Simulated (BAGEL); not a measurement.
# GeN2H4 (Ge(NH2)2): HF/def2-SVPD (density fitting with qzvpp-jkfit)

What is the vertical singlet–triplet gap of GeN2H4 (Ge(NH2)2) at HF/def2-SVPD (density fitting with qzvpp-jkfit)? 

The calculation is run with BAGEL 1.2.2.

3 further runs of the same task are left out: 2 that didn't finish, 1 set aside as unsound or not needed.

### 1 The system as given

GeN2H4: 7 atoms, total charge 0, spin state singlet. SMILES: `[NH2][Ge][NH2]`. Geometry: a GFN2-xTB relaxation, a rough one for these elements and not checked as a minimum. This is one conformer, not always the lowest.

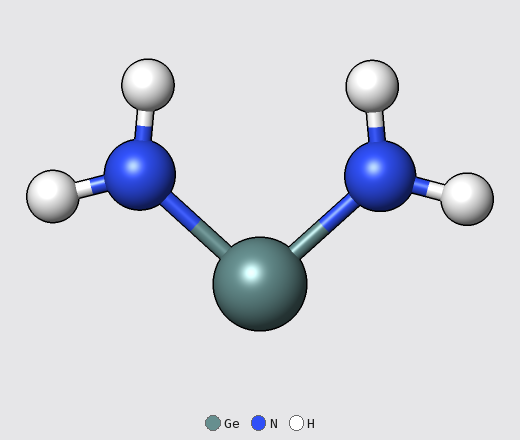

The structure, seen from a chosen angle (germanium teal, nitrogen blue, hydrogen white).

### 2 A single-point energy at HF/def2-SVPD (density fitting with qzvpp-jkfit)

Contents of input.json:

```json
{ "bagel": [

{
  "title": "molecule",
  "basis": "def2-svpd.json",
  "df_basis": "qzvpp-jkfit",
  "angstrom": "true",
  "geometry": [
    { "atom": "Ge", "xyz": [    0.011100,    0.902150,   -0.880780 ] },
    { "atom": "N", "xyz": [    1.347820,    0.013360,   -0.027710 ] },
    { "atom": "H", "xyz": [    2.324540,    0.176600,   -0.209190 ] },
    { "atom": "H", "xyz": [    1.247570,   -0.703560,    0.674230 ] },
    { "atom": "N", "xyz": [   -1.346530,    0.044530,   -0.028580 ] },
    { "atom": "H", "xyz": [   -2.318960,    0.243090,   -0.200210 ] },
    { "atom": "H", "xyz": [   -1.265540,   -0.676170,    0.672240 ] }
  ]
},
{ "title": "hf" },
{ "title": "print", "file": "orbitals.molden", "orbitals": "true" }

]}
```

The basis set def2-SVPD is read from a file made from the Basis Set Exchange's data (not shown).

Started as:

```sh
BAGEL_NUM_THREADS=1 BAGEL input.json > input.out
```

What it wrote:

```text
* using 1 threads per process

  ===============================================================
  ===============================================================

  *** Geometry ***

  { "atom" : "Ge", "xyz" : [      0.020976,      1.704816,     -1.664433 ] },
  { "atom" : "N", "xyz" : [      2.547011,      0.025247,     -0.052364 ] },
  { "atom" : "H", "xyz" : [      4.392744,      0.333726,     -0.395312 ] },
  { "atom" : "H", "xyz" : [      2.357566,     -1.329536,      1.274110 ] },
  { "atom" : "N", "xyz" : [     -2.544573,      0.084150,     -0.054008 ] },
  { "atom" : "H", "xyz" : [     -4.382199,      0.459374,     -0.378342 ] },
  { "atom" : "H", "xyz" : [     -2.391524,     -1.277776,      1.270349 ] },

  Number of auxiliary basis functions:      492

  Since a DF basis is specified, we compute 2- and 3-index integrals:
    o Being stored without compression. Storage requirement is 0.048 GB

  Number of basis functions:      110
  Number of electrons      :       50

    * METHOD: MOLECULE                             0.25

  *** RHF ***

  === Nuclear Repulsion ===
   187.3692713403

      * DIIS with orbital gradients will be used.

  === RHF iteration (def2-svpd.json) ===
      0      -2185.99242613          0.02186048           0.11
      1      -2186.16018354          0.01656441           0.11
      2      -2186.28365462          0.00150107           0.11
      3      -2186.28578709          0.00024936           0.11
      4      -2186.28585405          0.00009694           0.11
      5      -2186.28586213          0.00002649           0.11
      6      -2186.28586297          0.00000827           0.11
      7      -2186.28586307          0.00000249           0.11
      8      -2186.28586308          0.00000123           0.11
      9      -2186.28586308          0.00000052           0.11
     10      -2186.28586308          0.00000011           0.11
     11      -2186.28586308          0.00000005           0.11
     12      -2186.28586308          0.00000001           0.11
     13      -2186.28586308          0.00000000           0.11
    * SCF iteration converged.

    * Permanent dipole moment:
           (    0.005140,     0.422569,    -0.412054) a.u.

    * METHOD: HF                                   1.78

    * METHOD: PRINT                                0.02

  ===============================================================
```

Wall time 2.2 s (1 thread of Arm Neoverse V2, shared host); peak memory 0.16 GiB.

### 3 The triplet at the same level

Contents of calc.json:

```json
{ "bagel" : [

{
  "title" : "molecule",
  "basis" : "def2-svpd.json",
  "df_basis" : "qzvpp-jkfit",
  "angstrom" : true,
  "geometry" : [
    { "atom" : "Ge", "xyz" : [    0.011100,    0.902150,   -0.880780 ] },
    { "atom" : "N", "xyz" : [    1.347820,    0.013360,   -0.027710 ] },
    { "atom" : "H", "xyz" : [    2.324540,    0.176600,   -0.209190 ] },
    { "atom" : "H", "xyz" : [    1.247570,   -0.703560,    0.674230 ] },
    { "atom" : "N", "xyz" : [   -1.346530,    0.044530,   -0.028580 ] },
    { "atom" : "H", "xyz" : [   -2.318960,    0.243090,   -0.200210 ] },
    { "atom" : "H", "xyz" : [   -1.265540,   -0.676170,    0.672240 ] }
  ]
},
{
  "title" : "uhf",
  "nopen" : 2
},
{
  "title" : "print",
  "file" : "orbitals.molden",
  "orbitals" : true
}

]}
```

The basis set def2-SVPD is read from a file made from the Basis Set Exchange's data (not shown).

Started as:

```sh
BAGEL_NUM_THREADS=1 BAGEL calc.json > calc.out
```

What it wrote:

```text
* using 1 threads per process

  ===============================================================
  ===============================================================

  *** Geometry ***

  { "atom" : "Ge", "xyz" : [      0.020976,      1.704816,     -1.664433 ] },
  { "atom" : "N", "xyz" : [      2.547011,      0.025247,     -0.052364 ] },
  { "atom" : "H", "xyz" : [      4.392744,      0.333726,     -0.395312 ] },
  { "atom" : "H", "xyz" : [      2.357566,     -1.329536,      1.274110 ] },
  { "atom" : "N", "xyz" : [     -2.544573,      0.084150,     -0.054008 ] },
  { "atom" : "H", "xyz" : [     -4.382199,      0.459374,     -0.378342 ] },
  { "atom" : "H", "xyz" : [     -2.391524,     -1.277776,      1.270349 ] },

  Number of auxiliary basis functions:      492

  Since a DF basis is specified, we compute 2- and 3-index integrals:
    o Being stored without compression. Storage requirement is 0.048 GB

  Number of basis functions:      110
  Number of electrons      :       50

    * METHOD: MOLECULE                             0.28

  *** Open-shell HF ***

  === Nuclear Repulsion ===
   187.3692713403

      * DIIS with orbital gradients will be used.

  === UHF iteration (def2-svpd.json) ===
      0      -2185.89395754          0.04127918           0.24
      1      -2186.06938322          0.03004876           0.24
      2      -2186.13560895          0.01866577           0.24
      3      -2186.18028850          0.00120091           0.24
      4      -2186.18111555          0.00038530           0.24
      5      -2186.18120581          0.00014914           0.25
      6      -2186.18122765          0.00005589           0.25
      7      -2186.18123366          0.00001801           0.24
      8      -2186.18123498          0.00000722           0.24
      9      -2186.18123531          0.00000385           0.24
     10      -2186.18123539          0.00000217           0.24
     11      -2186.18123541          0.00000082           0.24
     12      -2186.18123541          0.00000032           0.24
     13      -2186.18123541          0.00000016           0.24
     14      -2186.18123541          0.00000009           0.24
     15      -2186.18123541          0.00000005           0.24
     16      -2186.18123541          0.00000003           0.24
     17      -2186.18123541          0.00000002           0.24
     18      -2186.18123541          0.00000001           0.24
    * SCF iteration converged.

    * S^2 (UHF) is 2.0056

    * Permanent dipole moment:
           (    0.001883,     0.137019,    -0.133437) a.u.

    * METHOD: UHF                                  4.90

    * METHOD: PRINT                                0.02

  ===============================================================
```

Wall time 5.4 s (1 thread of Arm Neoverse V2, shared host); peak memory 0.15 GiB.

### 4 Summary of results

At HF/def2-SVPD (density fitting with qzvpp-jkfit):

| quantity | value |
| --- | --- |
| singlet: total energy | -2186.28586 Eh |
| singlet: dipole moment | 1.50 D |
| singlet: HOMO energy | -9.31 eV |
| singlet: LUMO energy | 2.33 eV |
| singlet: HOMO–LUMO gap | 11.64 eV |
| triplet: total energy | -2186.18124 Eh |
| triplet: dipole moment | 0.49 D |
| triplet: ⟨S²⟩ | 2.006 |
| vertical energy of the triplet above the singlet | 2.847 eV |

What this shows: At this shape the triplet lies 2.85 eV (275 kJ/mol) above the singlet.
